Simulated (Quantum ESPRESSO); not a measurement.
# Al3Ga5N8 (Ga on 62 % of the Al sites, one arrangement): spectral function in the small cell's zone, part 5 of 5

Wanted: the spectral function A(k,E) of Al3Ga5N8 (Ga on 62 % of the Al sites, one arrangement) along the parent's path.

Quantum ESPRESSO 7.5; DFT, LDA, plane waves, ultrasoft GBRV pseudopotentials, scalar-relativistic.

So far. Step 3 (Self-consistent run): At this level the gap is 2.56 eV on the k-mesh of the self-consistent run, which can miss the band edges.

The structure was built from a prototype and need not be the compound's stable phase.

### Step 5. Unfolding onto the small cell (continued)

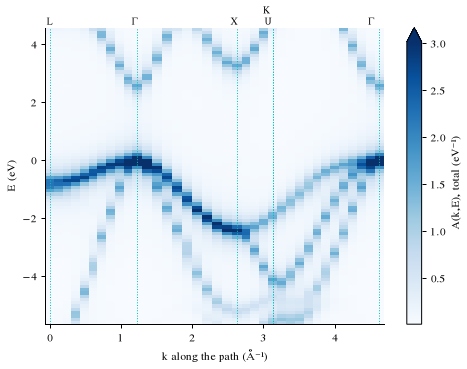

A(k,E), total over k along the path and E. Zero: valence-band maximum.

Peaks of A(k,E) at the labelled points: for each region the eleven nearest the zero at most, each over 6 % of that point's highest, and the highest may be left out; weight and spread sum the levels within three half widths or 0.3 eV, so near peaks share levels. Peaks of the spectral function:

```
point  weight on  E (eV)  A (1/eV)  weight near the peak  rms spread of levels (eV)
    L      total   -0.77     2.241                 1.969                      0.133
    Γ      total   -0.03     4.309                 2.807                      0.041
    Γ      total    2.55      1.59                 0.982                          0
    X      total   -5.21     0.733                 0.473                      0.125
    X      total   -2.43     3.181                 1.995                      0.004
    X      total    3.25     1.579                  0.99                      0.002
    U      total   -5.57     1.171                 0.714                      0.059
    U      total   -4.73     0.653                 1.271                      0.273
    U      total   -4.15     1.647                 1.248                      0.244
    U      total   -1.93      1.57                 0.999                       0.06
    K      total   -5.57     1.171                 0.714                      0.059
    K      total   -4.73     0.653                 1.271                      0.273
    K      total   -4.15     1.647                 1.248                      0.244
    K      total   -1.93      1.57                 0.999                       0.06
```

Edge weights, by row:

```
state (among the solved points)  E (eV)  k1   k2   k3  weight
                    valence top   0.001   0    0    0   0.954
                    valence top   0.001   0  0.5  0.5   0.012
              conduction bottom   2.559   0    0    0   0.982
```

States with weight above 0.08 nearest the zero at L of the zone, within the window kept, -5.9 to 4.6 eV (levels that the program groups as degenerate share a row):

```
E (eV)  weight, total
 -0.99           0.49
 -0.97           0.25
 -0.89           0.24
 -0.73           0.49
 -0.70           0.25
 -0.66           0.25
```

States with weight above 0.08 nearest the zero at Γ of the zone, within the window kept, -5.9 to 4.6 eV (levels that the program groups as degenerate share a row):

```
E (eV)  weight, total
 -0.09           0.90
  0.00           1.91
  2.56           0.98
```

States with weight above 0.08 nearest the zero at X of the zone, within the window kept, -5.9 to 4.6 eV (levels that the program groups as degenerate share a row):

```
E (eV)  weight, total
 -5.22           0.45
 -2.44           0.50
 -2.43           1.00
 -2.43           0.50
  3.26           0.99
```

States with weight above 0.08 nearest the zero at U of the zone, within the window kept, -5.9 to 4.6 eV (levels that the program groups as degenerate share a row):

```
E (eV)  weight, total
 -5.57           0.69
 -4.74           0.26
 -4.14           0.99
 -1.92           0.96
```

### Step 6. Outcome

| Quantity | Value |
| --- | --- |
| least gap of the main run, on its meshes and path | 2.56 eV |
| valence top among the solved points | 0.00 eV, weight 0.95 at (0.00, 0.00, 0.00) of the small cell's zone |
| conduction bottom among the solved points | 2.56 eV, weight 0.98 at (0.00, 0.00, 0.00) of the small cell's zone |
| weight of the stored levels near the edges (6 eV each way at most) held by levels of under half a state | 23 %, in 5.5 levels a point |

**Reading.** In Al3Ga5N8 (Ga on 62 % of the Al sites, one arrangement), 66 % of the unfolded weight of the stored levels near the edges (6 eV each way at most) lies in levels of weight 0.8 or more, which follow one band of the small cell, and 23 % in levels under 0.5; close or degenerate levels can share a band's weight without a visible splitting, and the cell has a gap of 2.56 eV. At 21.2 eV the valence spectrum has its highest listed peaks within 10.4 eV at 1.3 eV (N 2p) and 5.5 eV (N 2p). The shell named is the one with most of the intensity, cross sections included, not always the one with most states there. In the main run, from 1486.7 eV towards hard X-rays the Ga 4s share grows by 32 points, as its cross section falls more slowly with photon energy than those of the shells it gains on. Semilocal functionals put filled localised shells such as Ga 3d too near the top of the filled states. Semilocal Kohn–Sham gaps are too small. Point labels of the unfolded spectra are those of the small cell's ideal zone; band tables of other cells use their own zones, and a strained cell shifts the points a little. One cell of 16 atoms and one direction of each star were sampled; over many such cells the split levels would merge into broadened bands.

Wall times in the study that this comes from, which may hold more runs than are used here (LDA, Al3Ga5N8, 16 atoms, cutoff 544.2 eV), all on 4 MPI ranks of Intel Xeon 6975P-C (Granite Rapids), shared host:

| program | run | k-mesh | wall time |
| --- | --- | --- | --- |
| Quantum ESPRESSO's pw.x | relaxation of atoms | 6×6×6 | 2.8 min |
| Quantum ESPRESSO's pw.x | SCF | 6×6×6 | 62 s |
| Quantum ESPRESSO's projwfc.x | projections | 6×6×6 | 2.6 s |
| Quantum ESPRESSO's pw.x | bands at fixed density | – | 75 s |

Each time is that of one step. Some steps read the files of earlier runs, which need not all be listed here.

[Logs are printed without paths, hosts, clocks, repeated set-up lines and the standing remarks that a program may print on its own settings, such as how far it seeks lower states.]

[Hosts, paths, dates, database ids (printed as entryN), source tags and the programs' standing remarks are cut or masked in the printed files.]

[Maps of the electrostatic potential energy from the unnamed code leave out the sawtooth potential of an applied field or a dipole correction, so their vacuum need not be flat; work functions include it.]
